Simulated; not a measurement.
Run report: CH4AlFO, geometry relaxation (part 2 of 2)

Continued. System: CH4AlFO. Method: RKS PBE0-D4/def2-TZVP.

**Trajectory as extended XYZ, continued**
```
8
Properties=species:S:1:pos:R:3:forces:R:3 step=10 energy=-12460.71374
Al   -1.2536    0.0525    0.0981    0.0196  -0.0094   0.0089
C    -0.7258   -0.1270   -1.7487   -0.0019  -0.0158  -0.0818
F    -1.6626   -1.2799    0.9887   -0.0057   0.0265  -0.0007
O    -1.3063    1.5699    0.8373   -0.0056  -0.0047   0.0018
H    -0.1701    0.7505   -2.0917   -0.0327  -0.0521   0.0203
H    -1.6076   -0.2325   -2.3920    0.0687   0.0039   0.0424
H    -0.1078   -1.0172   -1.9034   -0.0404   0.0616   0.0080
H    -1.5680    1.7207    1.7438   -0.0019  -0.0101   0.0012
8
Properties=species:S:1:pos:R:3:forces:R:3 step=11 energy=-12460.71381
Al   -1.2430    0.0525    0.1005   -0.0466   0.0040  -0.0165
C    -0.7250   -0.1274   -1.7491    0.0191  -0.0132  -0.0600
F    -1.6681   -1.2757    0.9892    0.0126   0.0089   0.0084
O    -1.3067    1.5705    0.8376    0.0162  -0.0035   0.0040
H    -0.1715    0.7500   -2.0942   -0.0207  -0.0409   0.0129
H    -1.6084   -0.2334   -2.3893    0.0479   0.0033   0.0458
H    -0.1074   -1.0168   -1.9065   -0.0261   0.0472   0.0014
H    -1.5714    1.7171    1.7439   -0.0024  -0.0059   0.0040
8
Properties=species:S:1:pos:R:3:forces:R:3 step=12 energy=-12460.71432
Al   -1.2514    0.0556    0.0961   -0.0038  -0.0082   0.0053
C    -0.7252   -0.1274   -1.7510   -0.0012  -0.0015   0.0008
F    -1.6806   -1.2691    0.9885    0.0012   0.0076  -0.0052
O    -1.2970    1.5706    0.8411   -0.0019   0.0037   0.0103
H    -0.1833    0.7544   -2.0984    0.0005   0.0025  -0.0020
H    -1.6044   -0.2495   -2.3907    0.0009  -0.0026  -0.0012
H    -0.0954   -1.0074   -1.9016    0.0010   0.0002  -0.0008
H    -1.5644    1.7097    1.7481    0.0032  -0.0017  -0.0072
8
Properties=species:S:1:pos:R:3:forces:R:3 step=13 energy=-12460.71442
Al   -1.2544    0.0569    0.0955    0.0050   0.0016  -0.0171
C    -0.7253   -0.1270   -1.7516   -0.0031  -0.0023   0.0129
F    -1.6943   -1.2665    0.9834   -0.0035  -0.0054   0.0042
O    -1.2899    1.5702    0.8443    0.0001   0.0023   0.0031
H    -0.1945    0.7600   -2.1030   -0.0007   0.0010  -0.0021
H    -1.6024   -0.2650   -2.3910    0.0020  -0.0014  -0.0009
H    -0.0837   -0.9995   -1.8970   -0.0005   0.0032  -0.0009
H    -1.5572    1.7079    1.7514    0.0008   0.0010   0.0008
8
Properties=species:S:1:pos:R:3:forces:R:3 step=14 energy=-12460.71419 accepted=F
Al   -1.2696    0.0632    0.0907    0.0240   0.0245  -0.0363
C    -0.7256   -0.1255   -1.7538   -0.0082  -0.0358  -0.0429
F    -1.7691   -1.2528    0.9576   -0.0075  -0.0063   0.0078
O    -1.2506    1.5681    0.8601    0.0001  -0.0352  -0.0251
H    -0.2559    0.7898   -2.1261   -0.0357  -0.0777   0.0167
H    -1.5914   -0.3472   -2.3909    0.1024   0.0266   0.0613
H    -0.0204   -0.9566   -1.8734   -0.0720   0.0949   0.0035
H    -1.5190    1.6979    1.7679   -0.0030   0.0090   0.0151
8
Properties=species:S:1:pos:R:3:forces:R:3 step=15 energy=-12460.71178 accepted=F
Al   -1.2530    0.0566    0.0868   -0.1111   0.0707   0.3836
C    -0.7267   -0.1275   -1.7469    0.0741   0.0117  -0.2712
F    -1.7025   -1.2638    0.9840    0.0386   0.0877  -0.0900
O    -1.2875    1.5702    0.8489    0.0346  -0.1275  -0.1586
H    -0.2010    0.7613   -2.1065   -0.0231  -0.0298   0.0340
H    -1.5993   -0.2730   -2.3926    0.0098   0.0000   0.0366
H    -0.0779   -0.9945   -1.8972   -0.0073   0.0045   0.0226
H    -1.5538    1.7076    1.7554   -0.0156  -0.0173   0.0430
8
Properties=species:S:1:pos:R:3:forces:R:3 step=16 energy=-12460.71445
Al   -1.2550    0.0572    0.0949    0.0000   0.0026  -0.0003
C    -0.7254   -0.1270   -1.7514   -0.0001   0.0005   0.0015
F    -1.6983   -1.2658    0.9822   -0.0016  -0.0006  -0.0002
O    -1.2879    1.5701    0.8451    0.0010  -0.0023  -0.0016
H    -0.1978    0.7614   -2.1042   -0.0008   0.0013  -0.0005
H    -1.6016   -0.2692   -2.3909   -0.0009  -0.0017  -0.0006
H    -0.0806   -0.9971   -1.8960    0.0019  -0.0002   0.0003
H    -1.5552    1.7075    1.7523    0.0004   0.0004   0.0014
8
Properties=species:S:1:pos:R:3:forces:R:3 step=17 energy=-12460.71456
Al   -1.2662    0.0621    0.0900   -0.0215   0.0110   0.0451
C    -0.7257   -0.1257   -1.7521    0.0098  -0.0175  -0.0727
F    -1.7706   -1.2530    0.9589    0.0132   0.0291  -0.0204
O    -1.2502    1.5677    0.8593    0.0041  -0.0456  -0.0283
H    -0.2565    0.7885   -2.1261   -0.0250  -0.0532   0.0179
H    -1.5904   -0.3458   -2.3890    0.0624   0.0155   0.0452
H    -0.0214   -0.9551   -1.8757   -0.0421   0.0559   0.0052
H    -1.5206    1.6981    1.7666   -0.0009   0.0048   0.0080
8
Properties=species:S:1:pos:R:3:forces:R:3 step=18 energy=-12460.71471
Al   -1.2708    0.0620    0.0893    0.0265  -0.0002   0.0208
C    -0.7263   -0.1257   -1.7520   -0.0096  -0.0032  -0.0303
F    -1.7585   -1.2554    0.9624   -0.0068   0.0108  -0.0092
O    -1.2548    1.5673    0.8569   -0.0094  -0.0175  -0.0103
H    -0.2488    0.7844   -2.1219   -0.0105  -0.0176   0.0079
H    -1.5901   -0.3355   -2.3911    0.0244   0.0038   0.0125
H    -0.0296   -0.9596   -1.8763   -0.0153   0.0192   0.0059
H    -1.5227    1.6996    1.7647    0.0008   0.0046   0.0026
8
Properties=species:S:1:pos:R:3:forces:R:3 step=19 energy=-12460.71488
Al   -1.2684    0.0609    0.0901   -0.0001   0.0010   0.0003
C    -0.7263   -0.1258   -1.7520    0.0011   0.0011   0.0003
F    -1.7702   -1.2537    0.9585   -0.0019  -0.0029   0.0005
O    -1.2503    1.5653    0.8579    0.0002  -0.0008   0.0005
H    -0.2579    0.7877   -2.1234   -0.0005  -0.0001  -0.0019
H    -1.5880   -0.3453   -2.3891   -0.0005  -0.0009   0.0000
H    -0.0221   -0.9526   -1.8753    0.0010   0.0008   0.0002
H    -1.5185    1.7005    1.7652    0.0008   0.0018   0.0002
8
Properties=species:S:1:pos:R:3:forces:R:3 step=20 energy=-12460.71497
Al   -1.2717    0.0615    0.0890   -0.0099  -0.0018   0.0079
C    -0.7266   -0.1255   -1.7520    0.0069  -0.0021  -0.0096
F    -1.7930   -1.2500    0.9510    0.0027   0.0032  -0.0034
O    -1.2387    1.5631    0.8618    0.0020  -0.0015   0.0005
H    -0.2769    0.7952   -2.1294   -0.0039  -0.0072   0.0001
H    -1.5832   -0.3686   -2.3878    0.0064   0.0017   0.0054
H    -0.0043   -0.9379   -1.8694   -0.0050   0.0075   0.0001
H    -1.5072    1.6991    1.7689    0.0008   0.0002  -0.0010
8
Properties=species:S:1:pos:R:3:forces:R:3 step=21 energy=-12460.71494 accepted=F
Al   -1.2805    0.0629    0.0863   -0.0232  -0.0127   0.0256
C    -0.7274   -0.1247   -1.7521    0.0170  -0.0204  -0.0520
F    -1.8430   -1.2420    0.9341    0.0135   0.0246  -0.0151
O    -1.2131    1.5577    0.8702    0.0025  -0.0069  -0.0013
H    -0.3194    0.8112   -2.1425   -0.0181  -0.0454   0.0110
H    -1.5714   -0.4202   -2.3850    0.0498   0.0182   0.0340
H     0.0346   -0.9044   -1.8559   -0.0422   0.0465   0.0013
H    -1.4814    1.6965    1.7769    0.0008  -0.0038  -0.0035
8
Properties=species:S:1:pos:R:3:forces:R:3 step=22 energy=-12460.71506
Al   -1.2770    0.0624    0.0876   -0.0066  -0.0038   0.0082
C    -0.7270   -0.1250   -1.7521    0.0048  -0.0048  -0.0145
F    -1.8171   -1.2462    0.9427    0.0034   0.0076  -0.0053
O    -1.2263    1.5605    0.8660    0.0009  -0.0020   0.0002
H    -0.2976    0.8027   -2.1361   -0.0051  -0.0107   0.0027
H    -1.5770   -0.3937   -2.3865    0.0119   0.0032   0.0087
H     0.0145   -0.9213   -1.8625   -0.0098   0.0117   0.0010
H    -1.4942    1.6977    1.7730    0.0004  -0.0011  -0.0012
8
Properties=species:S:1:pos:R:3:forces:R:3 step=23 energy=-12460.71508
Al   -1.2823    0.0631    0.0862   -0.0090  -0.0061   0.0085
C    -0.7274   -0.1246   -1.7521    0.0060  -0.0118  -0.0256
F    -1.8458   -1.2415    0.9326    0.0064   0.0135  -0.0071
O    -1.2114    1.5571    0.8710    0.0011  -0.0031  -0.0010
H    -0.3225    0.8112   -2.1439   -0.0091  -0.0238   0.0066
H    -1.5695   -0.4234   -2.3846    0.0275   0.0093   0.0187
H     0.0366   -0.9014   -1.8547   -0.0229   0.0253   0.0009
H    -1.4794    1.6964    1.7776    0.0001  -0.0033  -0.0010
8
Properties=species:S:1:pos:R:3:forces:R:3 step=24 energy=-12460.71512
Al   -1.2823    0.0632    0.0860   -0.0074  -0.0133   0.0071
C    -0.7275   -0.1247   -1.7522    0.0040  -0.0051  -0.0093
F    -1.8439   -1.2417    0.9334    0.0054   0.0127  -0.0075
O    -1.2123    1.5571    0.8706    0.0008   0.0043   0.0020
H    -0.3211    0.8103   -2.1432   -0.0041  -0.0104   0.0016
H    -1.5694   -0.4215   -2.3848    0.0109   0.0037   0.0070
H     0.0349   -0.9022   -1.8550   -0.0097   0.0113   0.0003
H    -1.4801    1.6964    1.7773    0.0002  -0.0032  -0.0012
8
Properties=species:S:1:pos:R:3:forces:R:3 step=25 energy=-12460.71514
Al   -1.2850    0.0640    0.0851    0.0000  -0.0117   0.0074
C    -0.7277   -0.1246   -1.7523   -0.0016  -0.0007  -0.0033
F    -1.8514   -1.2399    0.9306    0.0024   0.0100  -0.0062
O    -1.2087    1.5562    0.8721    0.0006   0.0047  -0.0007
H    -0.3281    0.8120   -2.1459   -0.0012  -0.0031   0.0003
H    -1.5664   -0.4299   -2.3845    0.0035   0.0008   0.0015
H     0.0407   -0.8962   -1.8523   -0.0026   0.0032   0.0008
H    -1.4750    1.6953    1.7792   -0.0011  -0.0032   0.0002
8
Properties=species:S:1:pos:R:3:forces:R:3 step=26 energy=-12460.71514 accepted=F
Al   -1.2860    0.0647    0.0847   -0.0161  -0.0022  -0.0015
C    -0.7276   -0.1246   -1.7525   -0.0016   0.0050   0.0097
F    -1.8719   -1.2347    0.9233    0.0061   0.0027  -0.0008
O    -1.1998    1.5542    0.8757    0.0085   0.0033  -0.0032
H    -0.3455    0.8160   -2.1527    0.0048   0.0086  -0.0015
H    -1.5603   -0.4499   -2.3818   -0.0100  -0.0047  -0.0035
H     0.0548   -0.8817   -1.8479    0.0114  -0.0098  -0.0021
H    -1.4655    1.6929    1.7831   -0.0029  -0.0029   0.0029
8
Properties=species:S:1:pos:R:3:forces:R:3 step=27 energy=-12460.71516
Al   -1.2862    0.0645    0.0847   -0.0011  -0.0048   0.0040
C    -0.7278   -0.1245   -1.7524   -0.0021   0.0006  -0.0010
F    -1.8616   -1.2372    0.9269    0.0013   0.0049  -0.0028
O    -1.2031    1.5551    0.8743    0.0011   0.0030  -0.0031
H    -0.3370    0.8142   -2.1494    0.0002  -0.0003   0.0004
H    -1.5634   -0.4404   -2.3834    0.0008  -0.0003   0.0008
H     0.0480   -0.8888   -1.8497    0.0005   0.0001   0.0002
H    -1.4707    1.6941    1.7811   -0.0009  -0.0031   0.0015
8
Properties=species:S:1:pos:R:3:forces:R:3 step=28 energy=-12460.71517
Al   -1.2893    0.0657    0.0836   -0.0010   0.0037   0.0018
C    -0.7280   -0.1244   -1.7526   -0.0021  -0.0007  -0.0047
F    -1.8795   -1.2326    0.9205    0.0001  -0.0002   0.0009
O    -1.1940    1.5533    0.8778    0.0022  -0.0010  -0.0063
H    -0.3527    0.8183   -2.1555   -0.0004  -0.0027   0.0021
H    -1.5578   -0.4591   -2.3817    0.0045   0.0012   0.0038
H     0.0612   -0.8756   -1.8447   -0.0019   0.0024  -0.0001
H    -1.4616    1.6915    1.7847   -0.0014  -0.0027   0.0026
8
Properties=species:S:1:pos:R:3:forces:R:3 step=29 energy=-12460.71517
Al   -1.2904    0.0660    0.0832   -0.0011   0.0020   0.0008
C    -0.7282   -0.1243   -1.7527   -0.0013  -0.0001  -0.0016
F    -1.8850   -1.2311    0.9186   -0.0001  -0.0008   0.0011
O    -1.1912    1.5526    0.8787    0.0021   0.0010  -0.0044
H    -0.3577    0.8195   -2.1571    0.0002  -0.0007   0.0010
H    -1.5558   -0.4649   -2.3812    0.0016   0.0004   0.0015
H     0.0653   -0.8713   -1.8431   -0.0002   0.0007  -0.0002
H    -1.4586    1.6905    1.7857   -0.0012  -0.0024   0.0019
```

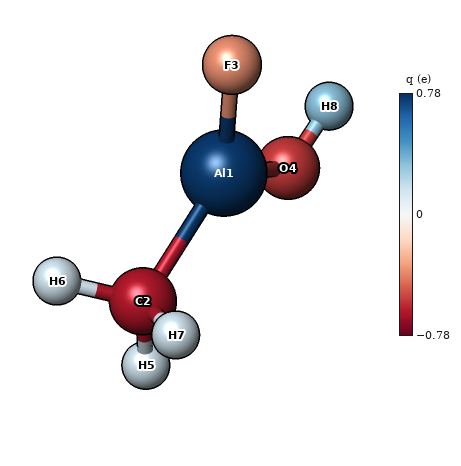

Figure 1. Mulliken charges, as the colour of each atom (ball-and-stick view, seen at a tilt; atoms are numbered from 1 in the order of the input). By element: Al +0.74, C −0.62, F −0.36, O −0.54 and H +0.15 to +0.32 e.

This output came from the following input.

**Input**
```yaml
crystal:
  periodic: [false, false, false]
  atoms:
    - {symbol: Al, position_ang: [-1.169736, 0.047534, 0.119774]}
    - {symbol: C, position_ang: [-0.720578, -0.130164, -1.749418]}
    - {symbol: F, position_ang: [-1.588258, -1.277161, 1.024207]}
    - {symbol: O, position_ang: [-1.354119, 1.577700, 0.821589]}
    - {symbol: H, position_ang: [-0.090421, 0.696685, -2.085340]}
    - {symbol: H, position_ang: [-1.624897, -0.120587, -2.365459]}
    - {symbol: H, position_ang: [-0.199834, -1.068754, -1.952300]}
    - {symbol: H, position_ang: [-1.653829, 1.711721, 1.718993]}
basis:
  gaussian: {orbitals: def2-TZVP}
hamiltonian: {xc: pbe0, dispersion: d4}
relax: {f_tol: 0.005, max_steps: 200}
```

Launch command:
```bash
dft run in.yaml --threads 8 --pin off --events-out ev --progress --plain --max-ram 19148MiB
```

**Results in brief**

| quantity | value |
| --- | --- |
| outcome | converged |
| total energy | −12460.7152 eV |
| mean-field energy | −12460.6202 eV |
| dispersion energy | −0.0950 eV |
| SCF solution under orbital rotations | stable |
| largest force (length of the vector) at the end | 0.005 eV/Å |
| dipole moment | 0.62 D |
| hardware | 8 threads of Arm Neoverse V1, 23 GiB of memory available, shared host |
| wall time | 32 s (CPU time 3.1 min) |
| peak memory | 0.52 GiB |
